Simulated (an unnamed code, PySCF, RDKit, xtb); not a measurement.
# CH4F3GeN: which of the isomers drawn lies lowest?, part 2 of 2

Which of a sample of isomers of CH4F3GeN is the most stable in the gas at 298.15 K, and what are its properties? The sample is small against all isomers, and the most stable one of this formula need not be in it.

xtb, the unnamed code and PySCF; isolated molecules. Earlier steps stand in the parts before.

### 10 c254b at MP2/def2-TZVPP

Input file input.yaml:

```yaml
crystal:
  periodic: [false, false, false]
  atoms:
    - {symbol: C, position_ang: [1.546269, -0.185912, 1.651961]}
    - {symbol: F, position_ang: [-2.184665, 0.996709, 0.090823]}
    - {symbol: F, position_ang: [-0.125083, 0.703481, -1.649119]}
    - {symbol: F, position_ang: [-0.871237, -1.464419, -0.198393]}
    - {symbol: Ge, position_ang: [-0.662740, 0.232844, -0.086032]}
    - {symbol: "N", position_ang: [0.389338, 0.607378, 1.288154]}
    - {symbol: H, position_ang: [2.492174, 0.198414, 1.231579]}
    - {symbol: H, position_ang: [1.649783, -0.236104, 2.747492]}
    - {symbol: H, position_ang: [1.413389, -1.217289, 1.295050]}
    - {symbol: H, position_ang: [0.370144, 1.558856, 1.636621]}
basis:
  gaussian:
    orbitals: def2-TZVPP
correlation:
  method: mp2
  frozen_orbitals: {F: 1, "N": 1, Ge: 9, C: 1, H: 0}
```

Launch:

```sh
$ dft run input.yaml --threads 2 --pin off --max-ram 5220MiB --events-out events.jsonl --progress --plain --runs-dir runs
```

The program printed:

```text
Warning: RAYON_NUM_THREADS=2 ignored (pool sized by the plan → 2); use --threads N
Functional definition: HF
  name "HF"
  exchange = exact_x
  correlation = 0
1634 factors; integrals over basis functions are off by at most 1.2e-3 eV
mean field evaluation 1: about -67170.5937 eV, gradient 5.2e1 eV
mean field evaluation 2: about -67170.7832 eV, gradient 5.2e1 eV
mean field evaluation 4: about -67175.2396 eV, gradient 3.8e0 eV
mean field evaluation 8: about -67175.2912 eV, gradient 3.1e-1 eV
mean field -67175.29170647 eV, -2468.6464371646 hartree, gradient 2.4e-6 eV, S^2 0.000000; 0 other end points of the search recorded, 0 dependent functions left out
14 core orbitals not correlated: weight in the atoms' cores, before any rotation towards them, 1.000 or more for the frozen orbitals, at most 0.000 for the correlated occupied ones
reference -67175.29170647 eV, -2468.6464371646 hartree; 24, 24 occupied and 221, 221 virtual orbitals, 1634 factors
second order -37.52760430 eV of doubles, -0.00000000 eV of singles
Total energy: -67212.81931076 eV, -2470.0255511854 hartree
```

Run time: 8.4 s. Hardware: 2 threads of Arm Neoverse V2, shared host; peak memory 0.67 GiB.

### 11 c340a at CCSD(T)/def2-SVP

Input file input.yaml:

```yaml
crystal:
  periodic: [false, false, false]
  atoms:
    - symbol: C
      position_ang: [2.302248, 2.316272, 0.930170]
    - symbol: F
      position_ang: [0.343947, 3.946978, 2.556044]
    - symbol: F
      position_ang: [-0.084842, 1.234807, 2.709497]
    - symbol: F
      position_ang: [-0.663408, 2.616178, 0.403003]
    - symbol: Ge
      position_ang: [0.501743, 2.475641, 1.668088]
    - symbol: N
      position_ang: [2.666839, 3.430359, 0.096088]
    - symbol: H
      position_ang: [2.054960, 3.525176, -0.710638]
    - symbol: H
      position_ang: [2.655644, 4.311881, 0.603083]
    - symbol: H
      position_ang: [2.351619, 1.372091, 0.366289]
    - symbol: H
      position_ang: [3.001859, 2.212946, 1.773884]
basis:
  gaussian:
    orbitals: def2-SVP
correlation:
  method: ccsd_t
  frozen_orbitals: {F: 1, "N": 1, Ge: 9, C: 1, H: 0}
```

Launch:

```sh
$ dft run input.yaml --threads 2 --pin off --max-ram 5220MiB --events-out events.jsonl --progress --plain --runs-dir runs
```

The program printed, cut to the lines that bear on the results:

```text
Warning: RAYON_NUM_THREADS=2 ignored (pool sized by the plan → 2); use --threads N
[... 2 set-up lines as earlier in the session ...]
[...]
1193 factors; integrals over basis functions are off by at most 1.1e-3 eV
[...]
mean field -67153.97964352 eV, -2467.8632332971 hartree, gradient 6.8e-7 eV, S^2 0.000000; 0 other end points of the search recorded, 0 dependent functions left out
14 core orbitals not correlated: weight in the atoms' cores, before any rotation towards them, 1.000 or more for the frozen orbitals, at most 0.000 for the correlated occupied ones
reference -67153.97964352 eV, -2467.8632332971 hartree; 24, 24 occupied and 84, 84 virtual orbitals, 1193 factors
second order -29.76922524 eV of doubles, -0.00000000 eV of singles
cycle   1  -29.45032521 eV  change    3.2e-1 eV  update   1.2e-1
[...]
cycle   9  -30.26842720 eV  change   -1.1e-5 eV  update   2.6e-5
perturbative correction -0.66084613 eV, -0.0242856475 hartree
Total energy: -67184.90891685 eV, -2468.9998631274 hartree
```

Wall time 34 s (2 threads of Arm Neoverse V2, shared host); peak memory 0.78 GiB.

### 12 Free energies and the winner

Energies in kcal/mol from c254b; G adds the thermal terms to the CCSD(T)/def2-SVP + MP2/def2-TZVPP - MP2/def2-SVP energy. The columns left of the relaxed level are at the tight-binding geometries.

```csv
label,SMILES,spin,GFN2-xTB,HF/STO-3G,r2SCAN-D4/def2-SVP,PBE0-D4/def2-SVP,HF/def2-SVP,MP2/def2-SVP,CCSD(T)/def2-SVP + MP2/def2-TZVPP - MP2/def2-SVP,G,share at equilibrium,T1
c254b,C[NH][Ge]([F])([F])[F],singlet,0.0,0.0,0.0,0.0,0.0,0.0,0.0,0.0,100.0 %,0.011
c340a,N[CH2][Ge]([F])([F])[F],singlet,1.1,83.4,20.8,4.7,10.1,9.0,6.4,5.3,< 0.1 %,0.012
c743a,FC[NH][GeH]([F])[F],singlet,16.9,11.9,23.9,22.6,24.3,28.3,27.5,26.5,< 0.1 %,0.012
```

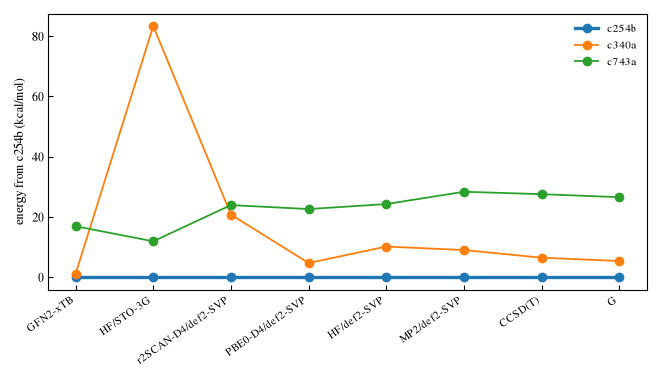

The finalists at each level, measured from c254b.

Lowest found: c254b, `C[NH][Ge]([F])([F])[F]`, a singlet. Bond lengths: F2–Ge5 1.712 Å, F3–Ge5 1.719 Å, F4–Ge5 1.714 Å, C1–N6 1.449 Å, Ge5–N6 1.771 Å, C1–H7 1.104 Å, C1–H8 1.102 Å, C1–H9 1.099 Å, N6–H10 1.013 Å. Some angles: F2–Ge5–F3 104.5°, F2–Ge5–F4 109.9°, F2–Ge5–N6 110.7°, F3–Ge5–F4 104.5°, F3–Ge5–N6 117.5°, F4–Ge5–N6 109.4°, C1–N6–Ge5 123.6°, C1–N6–H10 116.3°, Ge5–N6–H10 117.0°, N6–C1–H7 113.4°.

```xyz
10

C     1.5463   -0.1859    1.6520
F    -2.1847    0.9967    0.0908
F    -0.1251    0.7035   -1.6491
F    -0.8712   -1.4644   -0.1984
Ge   -0.6627    0.2328   -0.0860
N     0.3893    0.6074    1.2882
H     2.4922    0.1984    1.2316
H     1.6498   -0.2361    2.7475
H     1.4134   -1.2173    1.2951
H     0.3701    1.5589    1.6366
```

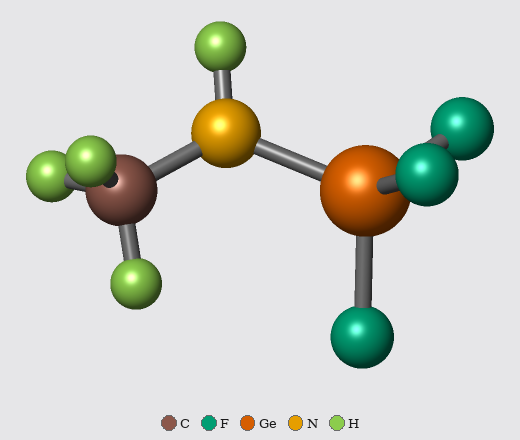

The lowest structure found, seen from a chosen angle (carbon brown, fluorine teal, germanium orange, nitrogen amber, hydrogen green).

### 13 Density, orbitals and dipole (PBE0/def2-SVPD)

Input file input.yaml:

```yaml
crystal:
  periodic: [false, false, false]
  atoms:
    - {symbol: C, position_ang: [1.546269, -0.185912, 1.651961]}
    - {symbol: F, position_ang: [-2.184665, 0.996709, 0.090823]}
    - {symbol: F, position_ang: [-0.125083, 0.703481, -1.649119]}
    - {symbol: F, position_ang: [-0.871237, -1.464419, -0.198393]}
    - {symbol: Ge, position_ang: [-0.662740, 0.232844, -0.086032]}
    - {symbol: "N", position_ang: [0.389338, 0.607378, 1.288154]}
    - {symbol: H, position_ang: [2.492174, 0.198414, 1.231579]}
    - {symbol: H, position_ang: [1.649783, -0.236104, 2.747492]}
    - {symbol: H, position_ang: [1.413389, -1.217289, 1.295050]}
    - {symbol: H, position_ang: [0.370144, 1.558856, 1.636621]}
basis:
  gaussian:
    orbitals: def2-SVPD
magnetization:
  spin_polarized: false
  initial_magnetization: 0
hamiltonian:
  xc: {name: PBE0}
output: {forces: true, orbitals: {seedname: orbitals}}
```

Launch:

```sh
$ dft run input.yaml --threads 2 --pin off --max-ram 5220MiB --events-out events.jsonl --progress --plain --runs-dir runs
```

The program printed, cut to the lines that bear on the results:

```text
Warning: RAYON_NUM_THREADS=2 ignored (pool sized by the plan → 2); use --threads N
[... 2 set-up lines as earlier in the session ...]
[...]
1599 factors; their error is unknown
[...]
mean field -67232.02054530 eV, -2470.7311835395 hartree, gradient 4.1e-5 eV, S^2 0.000000; 0 other end points of the search recorded, 0 dependent functions left out
[...]
reference -67232.02058223 eV, -2470.7311848966 hartree; 38, 38 occupied and 141, 141 virtual orbitals, 1599 factors
Total energy: -67232.02058223 eV, -2470.7311848966 hartree
Atom 0 at     1.546269    -0.185912     1.651961 Å, force     0.145368    -0.116580     0.042471 eV/Å
Atom 1 at    -2.184665     0.996709     0.090823 Å, force    -0.238632     0.114725     0.012351 eV/Å
Atom 2 at    -0.125083     0.703481    -1.649119 Å, force     0.060134     0.053055    -0.242458 eV/Å
Atom 3 at    -0.871237    -1.464419    -0.198393 Å, force    -0.054351    -0.240842    -0.041431 eV/Å
Atom 4 at    -0.662740     0.232844    -0.086032 Å, force     0.211338     0.074362     0.233176 eV/Å
Atom 5 at     0.389338     0.607378     1.288154 Å, force    -0.024685     0.142546     0.060616 eV/Å
Atom 6 at     2.492174     0.198414     1.231579 Å, force    -0.079769    -0.004749     0.007173 eV/Å
Atom 7 at     1.649783    -0.236104     2.747492 Å, force    -0.027341     0.022050    -0.058830 eV/Å
Atom 8 at     1.413389    -1.217289     1.295050 Å, force     0.019503     0.051323     0.021961 eV/Å
Atom 9 at     0.370144     1.558856     1.636621 Å, force    -0.011564    -0.095891    -0.035029 eV/Å
Dipole moment:     0.534629     0.182365     0.547315 e Å
```

Wall time 8.1 s (2 threads of Arm Neoverse V2, shared host); peak memory 0.56 GiB.

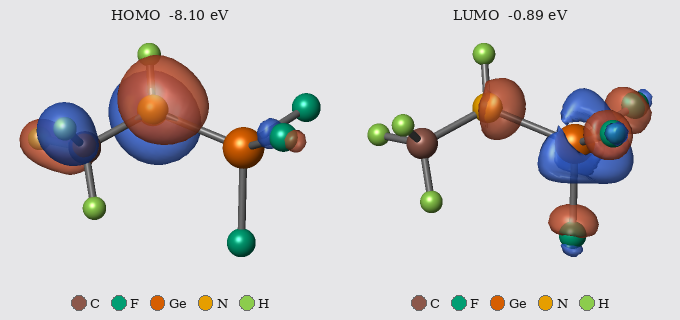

Frontier orbitals of this run, surfaces at ±0.2 Å^-3/2.

### 14 Electronic excitations (TD-PBE0/def2-SVPD)

An in-house driver calls PySCF's response routines at TD-PBE0/def2-SVPD; it has no typed input.

The program printed:

```text
coarse grid: 43504 points
cycle   1  E = -2470.5784260225  dE = -1.378e-01  |g| = 9.684e-01  |ddm| = 4.349e+00
cycle   2  E = -2470.3774140467  dE =  2.010e-01  |g| = 1.528e+00  |ddm| = 2.686e+00
cycle   3  E = -2470.7297253824  dE = -3.523e-01  |g| = 8.580e-02  |ddm| = 1.481e+00
cycle   4  E = -2470.7306661880  dE = -9.408e-04  |g| = 4.766e-02  |ddm| = 1.458e-01
cycle   5  E = -2470.7311084625  dE = -4.423e-04  |g| = 8.583e-03  |ddm| = 4.529e-02
cycle   6  E = -2470.7311223512  dE = -1.389e-05  |g| = 2.185e-03  |ddm| = 1.000e-02
cycle   7  E = -2470.7311231260  dE = -7.747e-07  |g| = 3.760e-04  |ddm| = 2.440e-03
final grid: 91544 points
cycle   8  E = -2470.7312233191  dE = -2.248e-08  |g| = 5.902e-04  |ddm| = 2.948e-03
cycle   9  E = -2470.7312232311  dE =  8.805e-08  |g| = 9.362e-04  |ddm| = 1.205e-03
cycle  10  E = -2470.7312233803  dE = -1.492e-07  |g| = 5.937e-05  |ddm| = 7.107e-04
cycle  11  E = -2470.7312233810  dE = -7.003e-10  |g| = 8.122e-06  |ddm| = 6.252e-05
converged SCF energy = -2470.7312233810

Static polarisability (au): isotropic 47.222, principal 42.711 44.219 54.737

Singlet excitations
state   eV       nm        f      main configurations
  1   5.7933    214.0   0.01822   H->L 0.99
  2   7.1833    172.6   0.00593   H->L+1 0.96
  3   7.6358    162.4   0.00547   H->L+2 0.98
  4   8.4052    147.5   0.02692   H->L+3 0.52, H->L+4 0.40
  5   8.5417    145.2   0.01933   H->L+4 0.47, H->L+3 0.34, H-1->L 0.15
  6   8.9573    138.4   0.13626   H-1->L 0.79, H->L+3 0.10
  7   9.1852    135.0   0.01389   H->L+5 0.62, H-2->L 0.29
  8   9.1935    134.9   0.00573   H-2->L 0.66, H->L+5 0.26

Triplet excitations (Tamm-Dancoff, eV): 5.3076 6.9950 7.4168
```

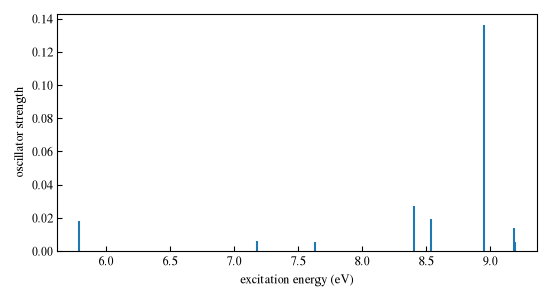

Vertical excitations as sticks.

The roots found:

```csv
excited state,energy (eV),strength
1,5.793,0.0182
2,7.183,0.0059
3,7.636,0.0055
4,8.405,0.0269
5,8.542,0.0193
6,8.957,0.1363
7,9.185,0.0139
8,9.194,0.0057
```

### 15 NMR shieldings (GIAO PBE0/pcSseg-1)

An in-house driver calls PySCF's response routines at GIAO PBE0/pcSseg-1; it has no typed input.

The program printed:

```text
coarse grid: 43504 points
cycle   1  E = -2470.8162927501  dE = -1.514e-01  |g| = 1.312e+00  |ddm| = 3.119e+00
cycle   2  E = -2470.5611896236  dE =  2.551e-01  |g| = 1.890e+00  |ddm| = 1.751e+00
cycle   3  E = -2471.0119103367  dE = -4.507e-01  |g| = 1.440e-01  |ddm| = 1.124e+00
cycle   4  E = -2471.0140466470  dE = -2.136e-03  |g| = 7.687e-02  |ddm| = 1.088e-01
cycle   5  E = -2471.0149522929  dE = -9.056e-04  |g| = 1.484e-02  |ddm| = 4.932e-02
cycle   6  E = -2471.0149949967  dE = -4.270e-05  |g| = 2.668e-03  |ddm| = 1.014e-02
cycle   7  E = -2471.0149960439  dE = -1.047e-06  |g| = 5.334e-04  |ddm| = 1.603e-03
final grid: 91544 points
cycle   8  E = -2471.0151218893  dE = -3.421e-08  |g| = 7.294e-04  |ddm| = 9.524e-04
cycle   9  E = -2471.0151217878  dE =  1.015e-07  |g| = 1.101e-03  |ddm| = 9.465e-04
cycle  10  E = -2471.0151219773  dE = -1.895e-07  |g| = 8.279e-05  |ddm| = 5.660e-04
cycle  11  E = -2471.0151219786  dE = -1.299e-09  |g| = 1.293e-05  |ddm| = 5.546e-05
cycle  12  E = -2471.0151219786  dE = -3.820e-11  |g| = 2.090e-06  |ddm| = 9.187e-06
converged SCF energy = -2471.0151219786

GIAO shielding tensors (ppm)
atom      isotropic    diamagn.    paramagn.     s11        s22        s33       span
  0 C      153.833     241.859     -88.026    128.510    145.905    187.085     58.575
  1 F      341.289     475.912    -134.623    289.546    313.474    420.846    131.300
  2 F      325.844     477.280    -151.436    271.403    292.988    413.141    141.738
  3 F      355.701     476.882    -121.181    292.372    350.503    424.228    131.857
  4 Ge    1397.763    2756.886   -1359.123   1311.754   1375.731   1505.804    194.049
  5 N      240.653     327.497     -86.844    201.686    237.274    283.000     81.315
  6 H       28.365      27.632       0.733     22.746     26.063     36.287     13.542
  7 H       28.385      26.325       2.060     23.056     25.867     36.234     13.177
  8 H       28.328      28.624      -0.297     22.946     27.647     34.389     11.443
  9 H       30.495      31.912      -1.417     20.784     28.408     42.293     21.509
```

Isotropic shieldings, averaged over atoms that the bond graph makes equivalent (absolute, not shifts):

| atoms | shielding (ppm) |
| --- | --- |
| C1 | 153.8 |
| F2, F3, F4 | 340.9 |
| Ge5 | 1397.8 |
| N6 | 240.7 |
| H7, H8, H9 | 28.36 |
| H10 | 30.49 |

### 16 The cation at the same geometry (PBE0/def2-SVPD)

Changes to input.yaml since step 13:

```diff
@@ -16,7 +16,7 @@
     orbitals: def2-SVPD
+total_charge: 1
+hamiltonian:
+  xc: pbe0
 magnetization:
-  spin_polarized: false
-  initial_magnetization: 0
-hamiltonian:
-  xc: {name: PBE0}
-output: {forces: true, orbitals: {seedname: orbitals}}
+  spin_polarized: true
+  initial_magnetization: 1
```

Launch:

```sh
$ dft run input.yaml --threads 2 --pin off --max-ram 5220MiB --events-out events.jsonl --progress --plain --runs-dir runs
```

The program printed:

```text
Warning: RAYON_NUM_THREADS=2 ignored (pool sized by the plan → 2); use --threads N
[... 2 set-up lines as earlier in the session ...]
  parameter a = 0.25
  parameter kappa = 0.804
  parameter beta = 0.06672455060314922
  exchange = (1 - a)*pbe_x(kappa = kappa, mu = beta*pi^2/3) + a*exact_x
  correlation = pbe_c(beta = beta)
1599 factors; their error is unknown
mean field evaluation 1: about -67208.3193 eV, gradient 6.4e1 eV
mean field evaluation 2: about -67174.9249 eV, gradient 1.2e2 eV
mean field evaluation 4: about -67221.3523 eV, gradient 4.2e0 eV
mean field evaluation 8: about -67221.4530 eV, gradient 2.1e-1 eV
mean field evaluation 16: about -67221.6693 eV, gradient 1.2e-3 eV
mean field -67221.66927106 eV, -2470.3507812275 hartree, gradient 2.8e-5 eV, S^2 0.755063; 0 other end points of the search recorded, 0 dependent functions left out
reference -67221.66931159 eV, -2470.3507827168 hartree; 38, 37 occupied and 141, 142 virtual orbitals, 1599 factors
Total energy: -67221.66931159 eV, -2470.3507827168 hartree
```

Run time: 11 s. Hardware: 2 threads of Arm Neoverse V2, shared host; peak memory 0.73 GiB.

Difference from the parent: 10.35 eV.

### 17 The anion at the same geometry (PBE0/def2-SVPD)

Changes to input.yaml since step 16:

```diff
@@ -16,5 +16,3 @@
     orbitals: def2-SVPD
-total_charge: 1
-hamiltonian:
-  xc: pbe0
+total_charge: -1
 magnetization:
@@ -22 +20,5 @@
   initial_magnetization: 1
+hamiltonian:
+  xc: {name: PBE0}
+scf:
+  lower_state_search: "off"
```

Launch:

```sh
$ dft run input.yaml --threads 2 --pin off --max-ram 5220MiB --events-out events.jsonl --progress --plain --runs-dir runs
```

The program printed, cut to the lines that bear on the results:

```text
Warning: RAYON_NUM_THREADS=2 ignored (pool sized by the plan → 2); use --threads N
[... 2 set-up lines as earlier in the session ...]
[...]
1599 factors; their error is unknown
[...]
mean field -67231.29710083 eV, -2470.7045974455 hartree, gradient 8.3e-6 eV, S^2 0.750739; 0 other end points of the search recorded, 0 dependent functions left out
reference -67231.29714155 eV, -2470.7045989420 hartree; 39, 38 occupied and 140, 141 virtual orbitals, 1599 factors
Total energy: -67231.29714155 eV, -2470.7045989420 hartree
Checks for a lower state left out: stability, starts, cluster_reference, orbital_swaps, neighbouring_geometries, increment
```

It took 8.1 s on 2 threads of Arm Neoverse V2, shared host; peak memory 0.64 GiB.

Parent less the species with the added electron: -0.72 eV. The extra electron isn't bound at this geometry, so the number measures the basis, not the molecule.

### 18 The triplet at the same geometry (PBE0/def2-SVPD)

Changes to input.yaml since step 17:

```diff
@@ -14,11 +14,4 @@
 basis:
-  gaussian:
-    orbitals: def2-SVPD
-total_charge: -1
-magnetization:
-  spin_polarized: true
-  initial_magnetization: 1
-hamiltonian:
-  xc: {name: PBE0}
-scf:
-  lower_state_search: "off"
+  gaussian: {orbitals: def2-SVPD}
+magnetization: {spin_polarized: true, initial_magnetization: 2}
+hamiltonian: {xc: pbe0}
```

Launch:

```sh
$ dft run input.yaml --threads 2 --pin off --max-ram 5220MiB --events-out events.jsonl --progress --plain --runs-dir runs
```

The program printed, cut to the lines that bear on the results:

```text
Warning: RAYON_NUM_THREADS=2 ignored (pool sized by the plan → 2); use --threads N
[... 7 set-up lines as earlier in the session ...]
1599 factors; their error is unknown
mean field evaluation 1: about -67219.0366 eV, gradient 4.6e1 eV
mean field evaluation 2: about -67203.4375 eV, gradient 8.4e1 eV
mean field evaluation 4: about -67226.2354 eV, gradient 3.2e0 eV
mean field evaluation 8: about -67226.2901 eV, gradient 2.5e-1 eV
mean field evaluation 16: about -67226.5097 eV, gradient 2.5e-3 eV
mean field -67226.50972258 eV, -2470.5286645400 hartree, gradient 5.3e-5 eV, S^2 2.004925; 0 other end points of the search recorded, 0 dependent functions left out
reference -67226.50976429 eV, -2470.5286660728 hartree; 39, 37 occupied and 140, 142 virtual orbitals, 1599 factors
Total energy: -67226.50976429 eV, -2470.5286660728 hartree
```

Wall time 11 s (2 threads of Arm Neoverse V2, shared host); peak memory 0.74 GiB.

It lies 5.51 eV above the singlet.

### 19 What came out

The summary covers parts 1 to 2.

| quantity | value |
| --- | --- |
| lowest structure found | C[NH][Ge]([F])([F])[F], singlet |
| next finalist | N[CH2][Ge]([F])([F])[F], singlet, 5.3 kcal/mol higher in G |
| share at equilibrium, among the finalists | 100.0 % |
| funnel | 22 starts, 17 minima at GFN2-xTB, 11 screening runs, 3 relaxed, 3 ranked |
| dipole moment (PBE0/def2-SVPD) | 3.78 D |
| HOMO energy (PBE0/def2-SVPD) | -8.10 eV |
| LUMO energy (PBE0/def2-SVPD) | -0.89 eV |
| HOMO–LUMO gap (PBE0/def2-SVPD) | 7.21 eV |
| lowest excitation (TD-PBE0/def2-SVPD) | 5.79 eV (f = 0.018) |
| lowest triplet excitation, same level, Tamm-Dancoff | 5.31 eV |
| vertical ionisation energy | 10.35 eV |
| vertical electron affinity | -0.72 eV (unbound: the value depends on the basis) |
| vertical triplet less singlet | +5.51 eV |

In words: The lowest structure found is `C[NH][Ge]([F])([F])[F]`. The margin of 5.3 kcal/mol over the next finalist is beyond the usual error of the last level; it says nothing of structures that weren't ranked. GFN2-xTB, HF/STO-3G, r2SCAN-D4/def2-SVP, PBE0-D4/def2-SVP, HF/def2-SVP and MP2/def2-SVP already put its bonding pattern lowest among the structures in one piece. One minimum inside the window was never screened. Lowest found is not proven lowest: the search is finite, and each finalist counts with one conformer. Only 10 drawn patterns were tried, so whole families of isomers are missing, and the result ranks this sample alone. The lowest isomer need not be the one that is made and kept in a bottle, which depends on barriers.
